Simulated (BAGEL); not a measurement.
# HF/6-31G(d) (density fitting with cc-pvqz-jkfit, spherical functions) run of C6H12 (3,3-dimethyl-1-butene)

Aim: the vertical singlet–triplet gap of C6H12 (3,3-dimethyl-1-butene) at HF/6-31G* (density fitting with cc-pvqz-jkfit, spherical functions), from 2 runs. 

The results are computed with BAGEL 1.2.2.

1 further run of the same task is left out (set aside as unsound or not needed).

## Step 1: The molecule

The species is C6H12 (18 atoms), meant as a singlet with charge 0. As SMILES, `C=CC(C)(C)C`. Geometry: relaxed at PBE0-D4/def2-TZVP. This is one conformer, not always the lowest.

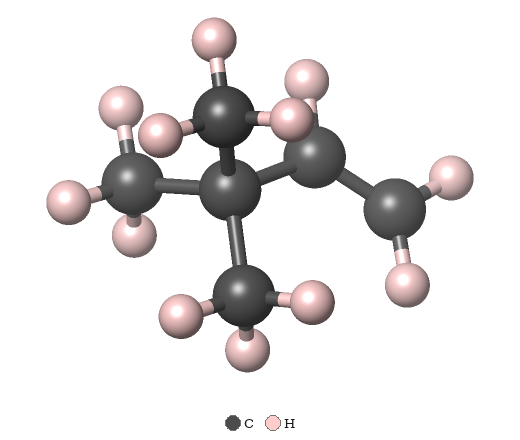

Viewed from a chosen angle; carbon dark grey, hydrogen pink.

## Step 2: The energy at HF/6-31G(d) (density fitting with cc-pvqz-jkfit, spherical functions)

calc.json

```json
{ "bagel": [

{
  "title": "molecule",
  "basis": "6-31gs.json",
  "df_basis": "cc-pvqz-jkfit",
  "angstrom": true,
  "geometry": [
    { "atom": "C", "xyz": [       1.145910,      -1.346510,       1.456160 ] },
    { "atom": "C", "xyz": [       1.095070,      -0.302190,       0.641860 ] },
    { "atom": "C", "xyz": [      -0.082800,       0.174140,      -0.163670 ] },
    { "atom": "C", "xyz": [       0.315060,       0.164020,      -1.642580 ] },
    { "atom": "C", "xyz": [      -0.398360,       1.612510,       0.257140 ] },
    { "atom": "C", "xyz": [      -1.315200,      -0.696500,       0.037360 ] },
    { "atom": "H", "xyz": [       2.056890,      -1.595640,       1.987900 ] },
    { "atom": "H", "xyz": [       0.290970,      -1.991360,       1.625850 ] },
    { "atom": "H", "xyz": [       1.992950,       0.303540,       0.518000 ] },
    { "atom": "H", "xyz": [       1.201620,       0.780100,      -1.815670 ] },
    { "atom": "H", "xyz": [      -0.495910,       0.560710,      -2.259940 ] },
    { "atom": "H", "xyz": [       0.538340,      -0.850810,      -1.980120 ] },
    { "atom": "H", "xyz": [       0.472260,       2.260780,       0.125820 ] },
    { "atom": "H", "xyz": [      -1.214080,       2.018210,      -0.347990 ] },
    { "atom": "H", "xyz": [      -0.695920,       1.655930,       1.307490 ] },
    { "atom": "H", "xyz": [      -2.145180,      -0.316650,      -0.563740 ] },
    { "atom": "H", "xyz": [      -1.634010,      -0.700950,       1.082640 ] },
    { "atom": "H", "xyz": [      -1.127640,      -1.729330,      -0.266510 ] }
  ]
},

{ "title": "hf" },

{ "title": "print", "file": "orbitals.molden", "orbitals": true }

]}
```

The basis set 6-31G* is read from a file made from the Basis Set Exchange's data (not shown).

Command:

```
BAGEL_NUM_THREADS=1 BAGEL calc.json > calc.out
```

What it wrote:

```text
* using 1 threads per process

  ===============================================================
  ===============================================================

  *** Geometry ***

  { "atom" : "C", "xyz" : [      2.165456,     -2.544535,      2.751744 ] },
  { "atom" : "C", "xyz" : [      2.069382,     -0.571056,      1.212940 ] },
  { "atom" : "C", "xyz" : [     -0.156469,      0.329077,     -0.309291 ] },
  { "atom" : "C", "xyz" : [      0.595377,      0.309953,     -3.104026 ] },
  { "atom" : "C", "xyz" : [     -0.752791,      3.047202,      0.485924 ] },
  { "atom" : "C", "xyz" : [     -2.485368,     -1.316194,      0.070600 ] },
  { "atom" : "H", "xyz" : [      3.886959,     -3.015323,      3.756587 ] },
  { "atom" : "H", "xyz" : [      0.549854,     -3.763125,      3.072411 ] },
  { "atom" : "H", "xyz" : [      3.766130,      0.573607,      0.978878 ] },
  { "atom" : "H", "xyz" : [      2.270733,      1.474175,     -3.431119 ] },
  { "atom" : "H", "xyz" : [     -0.937134,      1.059588,     -4.270668 ] },
  { "atom" : "H", "xyz" : [      1.017315,     -1.607798,     -3.741884 ] },
  { "atom" : "H", "xyz" : [      0.892442,      4.272255,      0.237765 ] },
  { "atom" : "H", "xyz" : [     -2.294279,      3.813864,     -0.657606 ] },
  { "atom" : "H", "xyz" : [     -1.315098,      3.129254,      2.470798 ] },
  { "atom" : "H", "xyz" : [     -4.053803,     -0.598382,     -1.065314 ] },
  { "atom" : "H", "xyz" : [     -3.087831,     -1.324604,      2.045893 ] },
  { "atom" : "H", "xyz" : [     -2.130931,     -3.267960,     -0.503631 ] },

  Number of auxiliary basis functions:     1248

  Since a DF basis is specified, we compute 2- and 3-index integrals:
    o Being stored without compression. Storage requirement is 0.116 GB

  Number of basis functions:      108
  Number of electrons      :       48

    * METHOD: MOLECULE                             2.73

  *** RHF ***

  === Nuclear Repulsion ===
   248.1122719094

      * DIIS with orbital gradients will be used.

  === RHF iteration (6-31gs.json) ===
      0       -233.99408099          0.01346951           0.50
      1       -234.15213406          0.00432602           0.49
      2       -234.16979588          0.00155709           0.50
      3       -234.17188090          0.00030537           0.50
      4       -234.17195991          0.00006186           0.49
      5       -234.17196402          0.00001482           0.49
      6       -234.17196427          0.00000746           0.49
      7       -234.17196434          0.00000163           0.49
      8       -234.17196435          0.00000042           0.49
      9       -234.17196435          0.00000016           0.48
     10       -234.17196435          0.00000005           0.49
     11       -234.17196435          0.00000001           0.50
     12       -234.17196435          0.00000000           0.50
    * SCF iteration converged.

    * Permanent dipole moment:
           (    0.040858,    -0.069577,     0.068496) a.u.

    * METHOD: HF                                   7.36

    * METHOD: PRINT                                0.03

  ===============================================================
```

It took 11 s on 1 thread of Arm Neoverse V1, shared host; peak memory 0.38 GiB.

## Step 3: The triplet at the same level

calc.json

```json
{ "bagel" : [

{
  "title" : "molecule",
  "basis" : "6-31gs.json",
  "df_basis" : "cc-pvqz-jkfit",
  "angstrom" : true,
  "geometry" : [
    { "atom" : "C", "xyz" : [       1.145910,      -1.346510,       1.456160 ] },
    { "atom" : "C", "xyz" : [       1.095070,      -0.302190,       0.641860 ] },
    { "atom" : "C", "xyz" : [      -0.082800,       0.174140,      -0.163670 ] },
    { "atom" : "C", "xyz" : [       0.315060,       0.164020,      -1.642580 ] },
    { "atom" : "C", "xyz" : [      -0.398360,       1.612510,       0.257140 ] },
    { "atom" : "C", "xyz" : [      -1.315200,      -0.696500,       0.037360 ] },
    { "atom" : "H", "xyz" : [       2.056890,      -1.595640,       1.987900 ] },
    { "atom" : "H", "xyz" : [       0.290970,      -1.991360,       1.625850 ] },
    { "atom" : "H", "xyz" : [       1.992950,       0.303540,       0.518000 ] },
    { "atom" : "H", "xyz" : [       1.201620,       0.780100,      -1.815670 ] },
    { "atom" : "H", "xyz" : [      -0.495910,       0.560710,      -2.259940 ] },
    { "atom" : "H", "xyz" : [       0.538340,      -0.850810,      -1.980120 ] },
    { "atom" : "H", "xyz" : [       0.472260,       2.260780,       0.125820 ] },
    { "atom" : "H", "xyz" : [      -1.214080,       2.018210,      -0.347990 ] },
    { "atom" : "H", "xyz" : [      -0.695920,       1.655930,       1.307490 ] },
    { "atom" : "H", "xyz" : [      -2.145180,      -0.316650,      -0.563740 ] },
    { "atom" : "H", "xyz" : [      -1.634010,      -0.700950,       1.082640 ] },
    { "atom" : "H", "xyz" : [      -1.127640,      -1.729330,      -0.266510 ] }
  ]
},

{
  "title" : "uhf",
  "nopen" : 2
},

{
  "title" : "print",
  "file" : "orbitals.molden",
  "orbitals" : true
}

]}
```

The basis set 6-31G* is read from a file made from the Basis Set Exchange's data (not shown).

Command:

```
BAGEL_NUM_THREADS=1 BAGEL calc.json > calc.out
```

What it wrote:

```text
* using 1 threads per process

  ===============================================================
  ===============================================================

  *** Geometry ***

  { "atom" : "C", "xyz" : [      2.165456,     -2.544535,      2.751744 ] },
  { "atom" : "C", "xyz" : [      2.069382,     -0.571056,      1.212940 ] },
  { "atom" : "C", "xyz" : [     -0.156469,      0.329077,     -0.309291 ] },
  { "atom" : "C", "xyz" : [      0.595377,      0.309953,     -3.104026 ] },
  { "atom" : "C", "xyz" : [     -0.752791,      3.047202,      0.485924 ] },
  { "atom" : "C", "xyz" : [     -2.485368,     -1.316194,      0.070600 ] },
  { "atom" : "H", "xyz" : [      3.886959,     -3.015323,      3.756587 ] },
  { "atom" : "H", "xyz" : [      0.549854,     -3.763125,      3.072411 ] },
  { "atom" : "H", "xyz" : [      3.766130,      0.573607,      0.978878 ] },
  { "atom" : "H", "xyz" : [      2.270733,      1.474175,     -3.431119 ] },
  { "atom" : "H", "xyz" : [     -0.937134,      1.059588,     -4.270668 ] },
  { "atom" : "H", "xyz" : [      1.017315,     -1.607798,     -3.741884 ] },
  { "atom" : "H", "xyz" : [      0.892442,      4.272255,      0.237765 ] },
  { "atom" : "H", "xyz" : [     -2.294279,      3.813864,     -0.657606 ] },
  { "atom" : "H", "xyz" : [     -1.315098,      3.129254,      2.470798 ] },
  { "atom" : "H", "xyz" : [     -4.053803,     -0.598382,     -1.065314 ] },
  { "atom" : "H", "xyz" : [     -3.087831,     -1.324604,      2.045893 ] },
  { "atom" : "H", "xyz" : [     -2.130931,     -3.267960,     -0.503631 ] },

  Number of auxiliary basis functions:     1248

  Since a DF basis is specified, we compute 2- and 3-index integrals:
    o Being stored without compression. Storage requirement is 0.116 GB

  Number of basis functions:      108
  Number of electrons      :       48

    * METHOD: MOLECULE                             2.66

  *** Open-shell HF ***

  === Nuclear Repulsion ===
   248.1122719094

      * DIIS with orbital gradients will be used.

  === UHF iteration (6-31gs.json) ===
      0       -233.83537091          0.02602149           0.91
      1       -234.01264965          0.00827567           0.95
      2       -234.03472031          0.00366994           0.96
      3       -234.03858442          0.00100297           0.96
      4       -234.03947208          0.00027116           0.96
      5       -234.03957730          0.00010382           0.95
      6       -234.03961979          0.00001308           0.93
      7       -234.03962523          0.00000549           0.95
      8       -234.03962696          0.00000270           0.93
      9       -234.03962765          0.00000109           0.94
     10       -234.03962778          0.00000039           0.95
     11       -234.03962779          0.00000014           0.89
     12       -234.03962779          0.00000005           0.83
     13       -234.03962779          0.00000002           0.84
     14       -234.03962779          0.00000001           0.84
     15       -234.03962779          0.00000001           0.84
    * SCF iteration converged.

    * S^2 (UHF) is 2.0214

    * Permanent dipole moment:
           (   -0.001815,     0.005055,    -0.004417) a.u.

    * METHOD: UHF                                 15.50

    * METHOD: PRINT                                0.03

  ===============================================================
```

Run time: 19 s. Hardware: 1 thread of Arm Neoverse V1, shared host; peak memory 0.38 GiB.

## Step 4: Results

At HF/6-31G* (density fitting with cc-pvqz-jkfit, spherical functions):

```
                                        quantity          value
                           singlet: total energy  -234.17196 Eh
                          singlet: dipole moment         0.27 D
                            singlet: HOMO energy       -9.65 eV
                            singlet: LUMO energy        5.14 eV
                          singlet: HOMO–LUMO gap       14.79 eV
                           triplet: total energy  -234.03963 Eh
                          triplet: dipole moment         0.02 D
                                   triplet: ⟨S²⟩          2.021
vertical energy of the triplet above the singlet       3.601 eV
```

**Reading.** At this shape the triplet lies 3.60 eV (347 kJ/mol) above the singlet.
